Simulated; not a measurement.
```xyz
10

Ge   -0.2634   -1.3196    0.4260
F     1.3854   -1.3754   -1.2538
N     0.4805    0.2281    0.2221
C    -0.2453    1.4641    0.0494
H     1.2354   -0.4299   -0.7270
H     0.4955   -2.5290    0.9512
H    -1.7963   -1.4997    0.3329
H     0.0606    2.1933    0.8078
H    -1.3367    1.3641    0.1179
H    -0.0158    1.9043   -0.9265
```

A transition-state structure; geometry: PBE0-D4/def2-TZVP.

The calculation used an electronic-structure code, RKS PBE0-D4/def2-TZVPP.

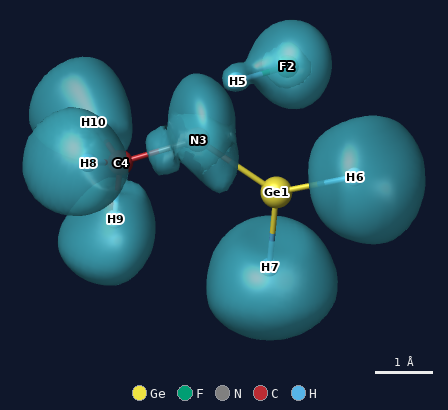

CH₅GeN···HF. Isosurface of the electron localisation function at 0.75 (cyan), seen across its widest extent. Only the valence region is drawn (cores and ρ < 0.01 e/Å³ removed).

Identify the bonds, lone pairs and shells in this picture.

Answer. The surface consists of five regions around hydrogen nuclei, one region on N in which the atom's valence shell and bonds are merged and one joined region spread over several atoms (F, H), in which their bonds and any lone pairs are merged.

Values along some short contacts:
N3···H5 (1.38 Å): the ELF peaks at about 0.85 between the atoms. C–N (1.44 Å): the ELF peaks at about 0.90 between the atoms: a covalent bond.

The PBE0-D4/def2-TZVPP run behind this (10 atoms in its input) took 2.6 s (wall time) on 4 threads of Arm Neoverse V1. Command: `dft run in.yaml --threads 4 --pin off --events-out ev --progress --plain --max-ram 9574MiB`. The host was shared, and the program was a development build.
